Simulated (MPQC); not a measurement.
# Si2H4 (SMILES [SiH][SiH3]): levels of theory compared

We compute a comparison of 6 runs (UHF/STO-3G, UHF/3-21G, UHF/6-31G**, UHF/def2-SVP, UHF/def2-TZVP, UPBE0/def2-SVP) of Si2H4. 

Program for the calculation: MPQC 2.3.1.

## Step 1: The molecule

Si2H4: 6 atoms, total charge 0, spin state triplet. SMILES: `[SiH][SiH3]`. Geometry: relaxed at GFN2-xTB.

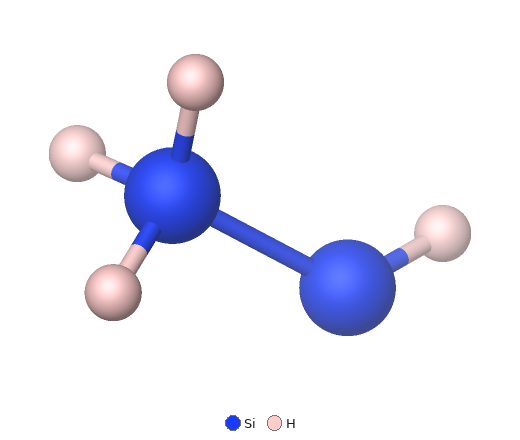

The structure, seen from a chosen angle (silicon blue, hydrogen pink).

## Step 2: Energy and gradient at UHF/STO-3G (run 1)

Input file mol.in:

```
% emacs should use -*- KeyVal -*- mode
molecule<Molecule>: (
    symmetry = c1
    unit = angstrom
    { atoms geometry } = {
        Si [ 0.322720      -1.575880       0.287350 ]
        Si [ -0.300130       0.523270      -0.245660 ]
        H  [ 1.427930      -2.017820       1.155760 ]
        H  [ -1.456530       0.376070      -1.136010 ]
        H  [ 0.714920       1.325330      -0.951090 ]
        H  [ -0.708920       1.369020       0.889660 ]
    }
)
basis<GaussianBasisSet>: (
    name = "STO-3G"
    molecule = $:molecule
    basisdir = "."
    puream = yes
)
mpqc: (
    checkpoint = no
    savestate = no
    restart = no
    do_energy = yes
    do_gradient = yes
    optimize = no
    mole<UHF>: (
        molecule = $:molecule
        basis = $:basis
        total_charge = 0
        multiplicity = 3
        memory = 1000000000
        print_evals = yes
        print_npa = yes
        maxiter = 120
        value_accuracy = 1e-08
        guess_wavefunction<UHF>: (
            molecule = $:molecule
            total_charge = 0
            multiplicity = 3
            memory = 1000000000
            value_accuracy = 1e-3
            basis<GaussianBasisSet>: (
                name = "STO-3G"
                molecule = $:molecule
            )
        )
    )
)
```

The basis set STO-3G is read from a file made from the Basis Set Exchange's data (not shown).

Command:

```bash
$ mpqc -o mol.out mol.in
```

The program printed:

```text
MPQC: Massively Parallel Quantum Chemistry
[...]
      USCF::init: total charge = 0
[...]
      iter     1 energy = -572.8702447297 delta = 4.68506e-01
[...]
  <S^2>      = 2.005594
  total scf energy = -573.4357446314
[...]
Value of the MolecularEnergy: -573.4357446314
  Gradient of the MolecularEnergy:
      1   -0.0085348253
      2    0.0075552067
      3   -0.0067745236
      4   -0.0000664847
      5   -0.0193375805
      6    0.0002622860
      7    0.0150515718
      8   -0.0169989131
      9    0.0120904352
     10   -0.0178142741
     11   -0.0051944518
     12   -0.0136016101
[...]
      symmetry = c1
[...]
      nbasis = 22
[...]
    nalpha = 17
    nbeta = 15
[...]
```

It took 0.28 s on 1 thread of Arm Neoverse V2, shared host.

## Step 3: Energy and forces at UHF/3-21G (run 2)

Input file mol.in:

```
% H4Si2
molecule<Molecule>: (
   symmetry = c1
   unit = angstrom
   { atoms geometry } = {
      Si [ 0.322720    -1.575880     0.287350 ]
      Si [ -0.300130     0.523270    -0.245660 ]
      H  [ 1.427930    -2.017820     1.155760 ]
      H  [ -1.456530     0.376070    -1.136010 ]
      H  [ 0.714920     1.325330    -0.951090 ]
      H  [ -0.708920     1.369020     0.889660 ]
   }
)
basis<GaussianBasisSet>: (
   name = "3-21G"
   molecule = $:molecule
   basisdir = "."
   puream = yes
)
mpqc: (
   checkpoint = no
   savestate = no
   restart = no
   do_energy = yes
   do_gradient = yes
   optimize = no
   mole<UHF>: (
      molecule = $:molecule
      basis = $:basis
      total_charge = 0
      multiplicity = 3
      memory = 1000000000
      print_evals = yes
      print_npa = yes
      maxiter = 120
      value_accuracy = 1e-08
      guess_wavefunction<UHF>: (
         molecule = $:molecule
         total_charge = 0
         multiplicity = 3
         memory = 1000000000
         value_accuracy = 1e-3
         basis<GaussianBasisSet>: (
            name = "STO-3G"
            molecule = $:molecule
         )
      )
   )
)
```

The basis set 3-21G is read from a file made from the Basis Set Exchange's data (not shown).

Command:

```bash
$ mpqc mol.in > mol.out
```

The program printed:

```text
MPQC: Massively Parallel Quantum Chemistry
[...]
      USCF::init: total charge = 0
[...]
      iter     1 energy = -572.8702447297 delta = 4.68506e-01
[...]
  <S^2>      = 2.011520
  total scf energy = -577.0406335945
[...]
Value of the MolecularEnergy: -577.0406335945
  Gradient of the MolecularEnergy:
      1   -0.0032197755
      2    0.0231814204
      3   -0.0030252886
      4    0.0046200131
      5   -0.0241757390
      6    0.0040894798
      7   -0.0037053487
      8   -0.0009747389
      9   -0.0028497680
     10    0.0064167480
     11    0.0010443848
     12    0.0049676864
[...]
      symmetry = c1
[...]
      nbasis = 34
[...]
    nalpha = 17
    nbeta = 15
[...]
```

Wall time 1.3 s (1 thread of Arm Neoverse V2, shared host).

Run 3 isn't shown in full; the table further down has it.

## Step 4: Energy and forces at UHF/def2-SVP (run 4)

Input file input.in:

```
molecule<Molecule>: (
  symmetry = c1
  unit = angstrom
  { atoms geometry } = {
    Si [ 0.322720 -1.575880 0.287350 ]
    Si [ -0.300130 0.523270 -0.245660 ]
    H  [ 1.427930 -2.017820 1.155760 ]
    H  [ -1.456530 0.376070 -1.136010 ]
    H  [ 0.714920 1.325330 -0.951090 ]
    H  [ -0.708920 1.369020 0.889660 ]
  }
)
basis<GaussianBasisSet>: (
  name = "def2-SVP"
  molecule = $:molecule
  basisdir = "."
  puream = yes
)
mpqc: (
  checkpoint = no
  savestate = no
  restart = no
  do_energy = yes
  do_gradient = yes
  optimize = no
  mole<UHF>: (
    molecule = $:molecule
    basis = $:basis
    total_charge = 0
    multiplicity = 3
    memory = 1000000000
    print_evals = yes
    print_npa = yes
    maxiter = 120
    value_accuracy = 1e-08
    guess_wavefunction<UHF>: (
      molecule = $:molecule
      total_charge = 0
      multiplicity = 3
      memory = 1000000000
      value_accuracy = 1e-3
      basis<GaussianBasisSet>: (
        name = "STO-3G"
        molecule = $:molecule
      )
    )
  )
)
```

The basis set def2-SVP is read from a file made from the Basis Set Exchange's data (not shown).

Command:

```bash
$ mpqc input.in > input.out
```

The program printed:

```text
MPQC: Massively Parallel Quantum Chemistry
[...]
      USCF::init: total charge = 0
[...]
      iter     1 energy = -572.8702447297 delta = 4.68506e-01
[...]
  <S^2>      = 2.012704
  total scf energy = -579.9319522068
[...]
Value of the MolecularEnergy: -579.9319522068
  Gradient of the MolecularEnergy:
      1   -0.0034246405
      2    0.0226310891
      3   -0.0031747339
      4    0.0041677416
      5   -0.0249301579
      6    0.0037496526
      7   -0.0022439947
      8   -0.0020319367
      9   -0.0016891499
     10    0.0051208693
     11    0.0018891167
     12    0.0039492153
[...]
      symmetry = c1
[...]
      nbasis = 56
[...]
    nalpha = 17
    nbeta = 15
[...]
```

Run time: 6 s. Hardware: 1 thread of Arm Neoverse V2, shared host; peak memory 0.28 GiB.

Run 5 isn't shown in full; the table further down has it.

## Step 5: Energy and gradient at UPBE0/def2-SVP (run 6)

Input file run.in:

```
% H4Si2
molecule<Molecule>: (
    symmetry = c1
    unit = angstrom
    { atoms geometry } = {
        Si [ 0.322720    -1.575880     0.287350 ]
        Si [ -0.300130     0.523270    -0.245660 ]
        H  [ 1.427930    -2.017820     1.155760 ]
        H  [ -1.456530     0.376070    -1.136010 ]
        H  [ 0.714920     1.325330    -0.951090 ]
        H  [ -0.708920     1.369020     0.889660 ]
    }
)
basis<GaussianBasisSet>: (
    name = "def2-SVP"
    molecule = $:molecule
    basisdir = "."
    puream = yes
)
mpqc: (
    checkpoint = no
    savestate = no
    restart = no
    do_energy = yes
    do_gradient = yes
    optimize = no
    mole<UKS>: (
        molecule = $:molecule
        basis = $:basis
        total_charge = 0
        multiplicity = 3
        memory = 1000000000
        print_evals = yes
        print_npa = yes
        maxiter = 120
        value_accuracy = 1e-08
        functional<SumDenFunctional>: (
            a0 = 0.25
            coefs = [ 0.75 1 ]
            funcs: [ <PBEXFunctional>: () <PBECFunctional>: () ]
        )
        integrator<RadialAngularIntegrator>: ( grid = xfine )
        guess_wavefunction<UHF>: (
            molecule = $:molecule
            total_charge = 0
            multiplicity = 3
            memory = 1000000000
            value_accuracy = 1e-3
            basis<GaussianBasisSet>: (
                name = "MINI (Huzinaga)"
                molecule = $:molecule
            )
        )
    )
)
```

The basis set def2-SVP is read from a file made from the Basis Set Exchange's data (not shown).

Command:

```bash
$ mpqc run.in > run.out
```

The program printed:

```text
MPQC: Massively Parallel Quantum Chemistry
[...]
      USCF::init: total charge = 0
[...]
      iter     1 energy = -576.6641512251 delta = 4.53736e-01
[...]
  Integrated electron density error = -0.000228789704
  iter     1 energy = -580.5702985474 delta = 1.77158e-01
  Integrated electron density error = -0.000292027059
  iter     2 energy = -580.8434154613 delta = 2.13636e-02
[...]
  Integrated electron density error = -0.000000080328
  iter    22 energy = -580.8529158657 delta = 2.07686e-08
  Integrated electron density error = -0.000000080328
  iter    23 energy = -580.8529158657 delta = 2.40259e-08
  Integrated electron density error = -0.000000080328
  iter    24 energy = -580.8529158657 delta = 1.36658e-08
[...]
  <S^2>      = 2.005348
  total scf energy = -580.8529158657
[...]
  Integrated electron density error = -0.000000082195
  Total Gradient:
[...]
Value of the MolecularEnergy: -580.8529158657
  Gradient of the MolecularEnergy:
      1    0.0028444480
      2    0.0128358014
      3    0.0019173262
      4    0.0004056832
      5   -0.0112961015
      6    0.0005304224
      7   -0.0065600144
      8    0.0005810333
      9   -0.0051027160
     10    0.0083382562
     11    0.0020800081
     12    0.0064244434
[...]
        symmetry = c1
[...]
        nbasis = 56
[...]
      nalpha = 17
      nbeta = 15
[...]
```

Run time: 49 s. Hardware: 1 thread of Arm Neoverse V2, shared host; peak memory 0.28 GiB.

## Step 6: Overview of the runs

```
run                              level   starting guess  integration grid  energy (Eh)   ⟨S²⟩  largest force (eV/Å)  wall time
  1                         UHF/STO-3G           STO-3G                 –  -573.435745  2.006                 1.323     0.28 s
  2                          UHF/3-21G           STO-3G                 –  -577.040634  2.012                 1.283      1.3 s
  3  UHF/6-31G** (spherical functions)    huckel STO-3G                 –  -580.085610  2.012                 1.344      6.3 s
  4                       UHF/def2-SVP           STO-3G                 –  -579.931952  2.013                 1.314        6 s
  5                      UHF/def2-TZVP           STO-3G                 –  -580.135187  2.015                 1.361       32 s
  6                     UPBE0/def2-SVP  MINI (Huzinaga)             xfine  -580.852916  2.005                 0.683       49 s
```

## Step 7: Summary of results

| quantity | value |
| --- | --- |
| run 6: total energy | -580.85292 Eh |
| run 6: ⟨S²⟩ | 2.005 |
| run 6: largest force on an atom | 0.683 eV/Å |

In run 1 the basis is minimal, so the values are rough. All runs together took 95 s, the longest 49 s.
